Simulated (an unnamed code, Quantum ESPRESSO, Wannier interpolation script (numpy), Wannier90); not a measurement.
# 1T BiSBr monolayer in the unnamed code and in Quantum ESPRESSO with Wannier90, part 2 of 2

Aim: run one cell of 1T BiSBr monolayer through two programs and see how far the Hall conductivities agree.

unnamed code, and Quantum ESPRESSO with Wannier90; PBE, plane waves, spinors with spin–orbit coupling; Wannier interpolation.

So far. Step 7 (Interpolation on dense meshes): The model follows the run's bands within 2.06 eV of the Fermi energy to 15 meV r.m.s. and 54 meV at worst, inside the 50 and 400 meV that were set as limits. Step 7 (Interpolation on dense meshes): On the meshes from coarse to fine the spin Hall component z:xy at 300 K reads -0.021, -0.020 and -0.020 (hbar/e) e²/h. The value is small.

**8. Self-consistent run, Quantum ESPRESSO**

Level of this step: PBE plane-wave DFT on spinors with spin-orbit coupling, PseudoDojo norm-conserving fully relativistic potentials (Quantum ESPRESSO).

The second program starts from the same cell.

The input, scf.in:

```
&control
  calculation = 'scf', prefix = 'w', outdir = './tmp', pseudo_dir = './pseudo'
/
&system
  ibrav = 0, nat = 3, ntyp = 3
  ecutwfc = 56
  occupations = 'smearing', smearing = 'fd', degauss = 0.003675
  nbnd = 37
  noncolin = .true., lspinorb = .true.
/
&electrons
  conv_thr = 1e-09, mixing_beta = 0.7, mixing_mode = 'plain', electron_maxstep = 100
/
CELL_PARAMETERS angstrom
 4.10619049 -0.00000000 0.00000000
 -2.05309524 3.55606528 -0.00000000
 0.00000000 -0.00000000 16.00000000
ATOMIC_SPECIES
 Bi 1.0 Bi.upf
 S 1.0 S.upf
 Br 1.0 Br.upf
ATOMIC_POSITIONS crystal
 Bi -0.00000000 0.00000000 0.51169110
 S 0.33333333 0.66666667 0.59884701
 Br 0.66666667 0.33333333 0.38946189
K_POINTS automatic
 8 8 1 0 0 0
```

On the command line:

```bash
$ OMP_NUM_THREADS=1 mpirun -n 4 pw.x -nk 4 -in scf.in > scf.out
```

Log:

```text
[excerpt: banner, timings and solver notes left out]
Program PWSCF v.7.5 starts
     bravais-lattice index     =            0
     lattice parameter (alat)  =       7.7596  a.u.
     unit-cell volume          =    1576.6141 (a.u.)^3
     number of atoms/cell      =            3
     number of atomic types    =            3
     number of electrons       =        28.00
     number of Kohn-Sham states=           37
[...]
Called by electrons:
     Called by c_bands:
     Called by *egterg:
     Called by h_psi:
     General routines
     Parallel routines
=------------------------------------------------------------------------------=
   JOB DONE.
=------------------------------------------------------------------------------=
=------------------------------------------------------------------------------=
   JOB DONE.
=------------------------------------------------------------------------------=
[key lines of the parts left out:]
!    total energy              =    -217.43456924 Ry
the Fermi energy is    -1.4780 ev
convergence has been achieved in  11 iterations
```

This step gave:

```yaml
fermi_energy: -1.478 eV
```

The run, held to time reversal, converged; its Fermi energy lies at -1.48 eV on this program's zero.

**9. States on the Wannier mesh**

This interface needs every point of a uniform mesh, without symmetry, and many empty states for the outer window.

The input, nscf.in:

```
&control
  calculation = 'nscf', prefix = 'w', outdir = './tmp', pseudo_dir = './pseudo', verbosity = 'low'
/
&system
  ibrav = 0, nat = 3, ntyp = 3
  ecutwfc = 56
  occupations = 'smearing', smearing = 'fd', degauss = 0.003675
  nbnd = 91
  noncolin = .true., lspinorb = .true.
  nosym = .true., noinv = .true.
/
&electrons
  conv_thr = 1e-09, mixing_beta = 0.7, mixing_mode = 'plain', electron_maxstep = 100, diago_full_acc = .true.
/
CELL_PARAMETERS angstrom
 4.10619049 -0.00000000 0.00000000
 -2.05309524 3.55606528 -0.00000000
 0.00000000 -0.00000000 16.00000000
ATOMIC_SPECIES
 Bi 1.0 Bi.upf
 S 1.0 S.upf
 Br 1.0 Br.upf
ATOMIC_POSITIONS crystal
 Bi -0.00000000 0.00000000 0.51169110
 S 0.33333333 0.66666667 0.59884701
 Br 0.66666667 0.33333333 0.38946189
K_POINTS crystal
16
 0.0000000000 0.0000000000 0.0000000000 0.06250000
 0.0000000000 0.2500000000 0.0000000000 0.06250000
 0.0000000000 0.5000000000 0.0000000000 0.06250000
 ... (the rest of the uniform mesh)
```

On the command line:

```bash
$ OMP_NUM_THREADS=1 mpirun -n 4 pw.x -nk 4 -in nscf.in > nscf.out
```

Log:

```text
[excerpt: banner, timings and solver notes left out]
[banner, memory and clock lines left out]
     bravais-lattice index     =            0
     lattice parameter (alat)  =       7.7596  a.u.
     unit-cell volume          =    1576.6141 (a.u.)^3
     number of atoms/cell      =            3
     number of atomic types    =            3
     number of electrons       =        28.00
     number of Kohn-Sham states=           91
     kinetic-energy cutoff     =      56.0000  Ry
     charge density cutoff     =     224.0000  Ry
[...]
10.0007  10.0116  10.2283  10.2306  10.6357  10.6437  10.6531  10.6760
    10.7491  10.7702  11.2182  11.2290  11.5313  11.5703  12.1060  12.1464
    12.4814  12.5678  12.6930  12.7903  12.8177  12.8487  12.9143  12.9275
    13.8511  13.8720  14.1438  14.2239  14.3805  14.3961  14.8068  14.8155
    15.4320  15.5086  15.6729
     the Fermi energy is    -1.5476 ev
     (compare with:    -1.4780 eV, computed in scf)
     XML data file, pseudopotentials, collected wavefunctions
```

**10. The interface to Wannier90**

Overlaps between neighbouring points give spreads and the position operator; the spin matrices serve the spin current.

The input, pw2wan.in:

```
&inputpp
  outdir = './tmp', prefix = 'w', seedname = 'w'
  write_mmn = .true., write_amn = .true., write_spn = .true., spn_formatted = .true.
/
```

On the command line:

```bash
$ OMP_NUM_THREADS=1 mpirun -n 4 pw2wannier90.x -in pw2wan.in > pw2wannier90.out
```

Log:

```text
[excerpt: banner, timings and solver notes left out]
[banner, memory and clock lines left out]
     Reading nscf_save data
     ./tmp/w.save/
     IMPORTANT: XC functional enforced from input :
     Exchange-correlation= PBE
                           (   1   4   3   4   0   0   0)
     Any further DFT definition will be discarded
     Please, verify this is what you really want
     Reading collected, re-writing distributed wavefunctions
      Spin CASE ( non-collinear )
  Wannier mode is: standalone
  -----------------
  *** Reading nnkp
  -----------------
[...]
0.000000    0.000000    1.993829  1  1  1    1.000000
[... cut ...]
  *** Compute  A projections
  Number of local k points =       16
  AMN calculated
  ---------------
  *** Compute  M
  ---------------
  Number of local k points =       16
  MMN calculated
  ------------------
  *** Compute  Spin
  ------------------
  Number of local k points =       16
  SPIN calculated
  *** Orbital terms are not computed
  *** SHC terms are not computed
  ----------------
  *** Write bands
  ----------------
  *** Plot info is not printed
  *** Parity info is not printed
  ------------
  *** Stop pp
  ------------
     Internal routines:
     Internal routines:
```

**11. Wannier90**

The subspace is chosen for smoothness across the zone with the frozen states kept; with no localisation steps the functions are the projections of the trial orbitals on that subspace.

The input, w.win:

```
num_wann = 24
num_bands = 81
exclude_bands = 1-10
dis_win_max = 15.09
dis_froz_max = 1.57
dis_num_iter = 100
dis_conv_tol = 1e-7
dis_mix_ratio = 0.8
num_iter = 0
conv_tol = 1e-6
conv_window = 4
num_print_cycles = 50
guiding_centres = true
spinors = true
spn_formatted = true
write_u_matrices = true
begin projections
f=-0.000000,0.000000,0.511691:s;p
f=0.333333,0.666667,0.598847:s;p
f=0.666667,0.333333,0.389462:s;p
end projections
begin unit_cell_cart
ang
 4.10619049 -0.00000000 0.00000000
 -2.05309524 3.55606528 -0.00000000
 0.00000000 -0.00000000 16.00000000
end unit_cell_cart
begin atoms_frac
Bi -0.00000000 0.00000000 0.51169110
S 0.33333333 0.66666667 0.59884701
Br 0.66666667 0.33333333 0.38946189
end atoms_frac
mp_grid = 4 4 1
begin kpoints
 0.0000000000 0.0000000000 0.0000000000
 0.0000000000 0.2500000000 0.0000000000
 0.0000000000 0.5000000000 0.0000000000
 ... (the rest of the uniform mesh)
end kpoints
```

On the command line:

```bash
$ OMP_NUM_THREADS=1 mpirun -n 4 wannier90.x w > wannier90.out
```

Log:

```text
[excerpt: banners, tables of k-points and intermediate centres left out]
                                    SYSTEM
                                    ------
                              Lattice Vectors (Ang)
                    a_1     4.106190  -0.000000   0.000000
                    a_2    -2.053095   3.556065  -0.000000
                    a_3     0.000000  -0.000000  16.000000
                   Unit Cell Volume:     233.63010  (Ang^3)
                        Reciprocal-Space Vectors (Ang^-1)
                    b_1     1.530174   0.883446   0.000000
[...]
 All done: wannier90 exiting
```

Numbers from this step:

```
gauge-invariant spread : 26.32 Å²
diagonal spread        : 0.01863 Å²
off-diagonal spread    : 12.61 Å²
total spread           : 38.94 Å²
```

Interpolated by postw90 (geninterp) along a path through the zone, the model misses the run's bands near the Fermi energy by 13 meV r.m.s. (40 meV at most).

**12. Interpolation on dense meshes**

The same sums are made on Wannier90's model.

A script takes Wannier90's subspace and gauge as they are, with no iterations of its own, and reads the exact spin matrices. Pairs of states closer than 0.02 eV are damped in the spin and orbital sums (the key broadening serves the optics alone). Meshes are rounded to multiples of the Wannier mesh, and the results are averaged over the point group, which imposes its zeros and equalities. The cell holds 16.0 Å along the normal, vacuum included. Logs give S/cm of that cell; tables and results give the sheet's conductance, and components with a current or field along the normal have no meaning.

The input, berry.in:

```
seed = w
model = wannier90
reduce_mesh = true
fermi_energy = -1.51658
temperature = 300
threads = 4
meshes = 48 48 1  100 100 1  148 148 1
outer_window = -16.38 15.09
frozen_window = -16.38 1.57
broadening = 0.1
plane = -0.5 -0.5 -0.0  1 0 0  0 1 0
plane_points = 61
```

On the command line:

```bash
$ python berry.py berry.in
```

Log:

```text
Wannier interpolation of Berry-phase quantities

 bands 81, functions 24, k-points 16 (4 4 1), neighbours 8
 states in the outer window: 68 to 80; frozen: 20 to 22
 subspace: Omega_I = 26.3163 A^2 [...]; least singular value of the projections 5.96e-01; [...]; share on the trial orbitals 0.9660
 total spread 38.9411 A^2
   n      centre (A)                     spread (A^2)
   1    0.0000    0.0000    8.1919     1.4394
   2    0.0000    0.0000    8.1919     1.4394
   3    0.0000    0.0000    8.2266     2.5111
   4    0.0000    0.0000    8.2266     2.5111
   5    0.0000    0.0753    8.1841     2.4592
   6    0.0000    0.0753    8.1841     2.4592
[...]
sums are averaged over 12 operations of the point group (6 with time reversal)
 model ready after 0 s

 anomalous Hall conductivity at the Fermi level (S/cm)
   mesh            T = 0: yz          zx          xy    |  T: yz          zx          xy       seconds   points summed
   48   48    1          0.0         0.0         0.0  |         0.0         0.0         0.0       0.6      2304
  100  100    1          0.0         0.0         0.0  |         0.0         0.0         0.0       0.3      1040
  148  148    1          0.0         0.0         0.0  |         0.0         0.0         0.0       0.6      2128
 mesh 48 48 1: spin Hall z:xy x:yz y:zx       3.5       2.5       4.6; orbital      36.1      33.1      51.4; Nernst   0.000   0.000   0.000
 mesh 100 100 1: spin Hall z:xy x:yz y:zx       3.5       2.5       4.6; orbital      36.1      33.1      51.4; Nernst   0.000   0.000   0.000
 mesh 148 148 1: spin Hall z:xy x:yz y:zx       3.5       2.5       4.6; orbital      36.1      33.1      51.4; Nernst   0.000   0.000   0.000
 largest part removed by the averaging on the shifted mesh 48 48 1 (noise of model and mesh): ahc 0, shc 0, ohc 0

 at the Fermi level, T = 300 K: states below 18.000, density of states 0.000 /eV a cell
[...]
plasma energies xx yy zz (eV):    0.000    0.000    0.000
[...]
spin Hall conductivity ((hbar/e) S/cm); rows current, columns field
   x         0.7        0.0        0.0
             0.0       -0.7        2.5
             0.0       -4.6        0.0
   y         0.0       -0.7       -2.5
            -0.7        0.0        0.0
             4.6        0.0        0.0
   z         0.0        3.5        0.0
            -3.5        0.0        0.0
             0.0        0.0        0.0
 orbital (atom-centred) Hall conductivity ((hbar/e) S/cm); rows current, columns field
   x         5.3        0.0        0.0
             0.0       -5.3       33.1
             0.0      -51.4        0.0
   y         0.0       -5.3      -33.1
            -5.3        0.0        0.0
            51.4        0.0        0.0
   z         0.0       36.1        0.0
           -36.1        0.0        0.0
             0.0        0.0        0.0
[...]
curvature map on 61 x 61 points: largest |Omega| x y z (A^2)        1.9        1.8        3.2

 done after 3 s
```

The job ended after 3.3 s (4 threads; peak memory 0.12 GiB).

The model follows the run's bands within 2.08 eV of the Fermi energy to 13 meV r.m.s. and 40 meV at worst, inside the 50 and 400 meV that were set as limits.

On the meshes from coarse to fine the spin Hall component z:xy at 300 K reads 0.014, 0.014 and 0.014 (hbar/e) e²/h. The value is small.

**13. The two chains compared**

Potentials: PAW in the unnamed code, norm-conserving in Quantum ESPRESSO. Cutoffs 420 and 761.9 eV, self-consistent meshes 6×6×1 and 8×8×1, smearing 0.05 and 0.05 eV.

| quantity | unnamed code | Quantum ESPRESSO |
| --- | --- | --- |
| spin Hall conductivity ((hbar/e) e²/h) | -0.02 | 0.014 |
| miss along the path near the Fermi energy, r.m.s. (eV) | 0.01510 | 0.0131 |

The runs together. Spin Hall conductivity against shift of the Fermi energy, zero at the neutral filling; values in (hbar/e) e²/h:

| shift of the Fermi energy (eV) | unnamed code | Quantum ESPRESSO |
| --- | --- | --- |
| -1.4 | 0.320 | 0.184 |
| -1.2 | 0.0330 | 0.052 |
| -1.0 | 0.052 | 0.064 |
| -0.8 | 0.009 | 0.019 |
| -0.6 | 0.107 | 0.109 |
| -0.4 | -0.02 | 0.015 |
| -0.2 | -0.02 | 0.014 |
| 0.0 | -0.02 | 0.014 |
| 0.2 | -0.02 | 0.014 |
| 0.4 | -0.021 | 0.014 |
| 0.6 | -0.150 | -0.148 |
| 0.8 | -0.162 | -0.117 |
| 1.0 | -0.06 | -0.009 |
| 1.2 | 0.0560 | 0.128 |
| 1.4 | 0.175 | 0.280 |

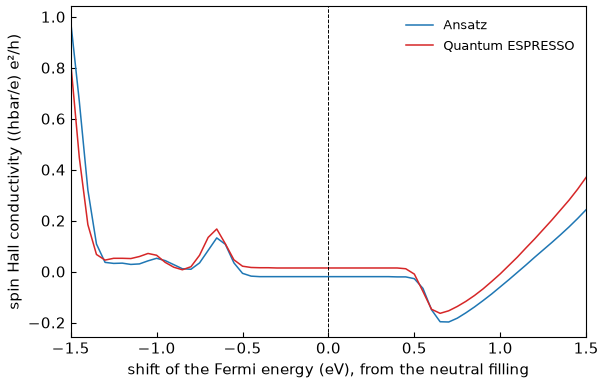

Spin Hall conductivity, plotted against shift of the Fermi energy.

**14. What came out**

```
spin Hall conductivity, unnamed           : -0.02 (hbar/e) e²/h
spin Hall conductivity, Quantum ESPRESSO  : 0.014 (hbar/e) e²/h
direct gap between filled and empty bands : open
Z₂ index of the sheet                     : 0
```

At the Fermi energy the spin Hall values are small in both programs, -0.02 and 0.014. The Z₂ index is 0: no edge states are protected by time reversal. The zeros of the two scans lie at different places in the gap, so features outside it appear shifted against each other. Both models are summed by one script on like meshes, so this tests the states and the Wannier functions, not the sum. The spin operators differ too: projected for the unnamed code, exact for Quantum ESPRESSO. The orbital Hall values in the logs, 0.136 and 0.149, use the same shells but different trial orbitals. Only the intrinsic part is computed; wherever there are carriers, scattering adds side-jump and skew parts of either sign.

[Logs and program files are shortened in this print: banners, set-up blocks, solver, clock and traceback lines can be left out without a mark of their own.]

[Logs are printed without paths, hosts, clocks, repeated set-up lines and the standing remarks that a program may print on its own settings, such as how far it seeks lower states.]

[Hosts, paths, dates, database ids (printed as entryN), source tags and the programs' standing remarks are cut or masked in the printed files.]

[Where a cell is said to come from a database of computed structures, the database is the Materials Project.]

[Lattice constants of own cells that a recipe calls measured were typed without a cited source.]
